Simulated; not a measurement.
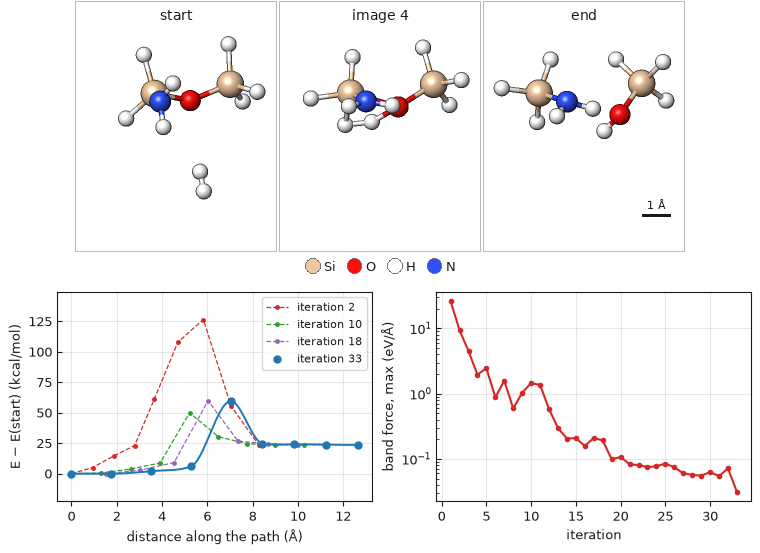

A search for the minimum-energy path of Si₂NH₉O, made up of Si2NH7O and H2 by the nudged elastic band. Images are numbered from 0 (start) to 8 (end). The plot follows the band through its iterations. A ball-and-stick model, seen from a free direction.

Computed with an electronic-structure code, RKS B3LYP-D4/6-31G*. Settings: 7 movable images; climbing image; force threshold 0.05 eV/Å; iteration limit 60; starting path through a guess of the saddle point.

Question: How did the profile develop, and is the result final?

Answer: The result is final at these settings. The band converged in 33 iterations. The largest component of the band force went from 26 to 0.031 eV/Å. The climbing image converged on the top of the path. Its vibrational analysis gives one imaginary mode (1392i cm⁻¹), as a transition state must have. The first iteration put the highest image at 359.9 kcal/mol. The energy climbs by 59.5 kcal/mol to image 4 and then falls by 35.9 kcal/mol, so the end point sits at +23.6 kcal/mol.

Limits of the set-up: the start holds two separate molecules, 2.7 Å apart at their closest, whose relative position is a soft coordinate.

Wall-clock times: B3LYP-D4/6-31G* vibrational analysis, 1.9 min; B3LYP-D4/6-31G* path search (13 atoms), 7.5 min. They ran on 2 threads of Arm Neoverse V2. This isn't a like-for-like benchmark. The hosts were shared with other jobs. The program was a development build.
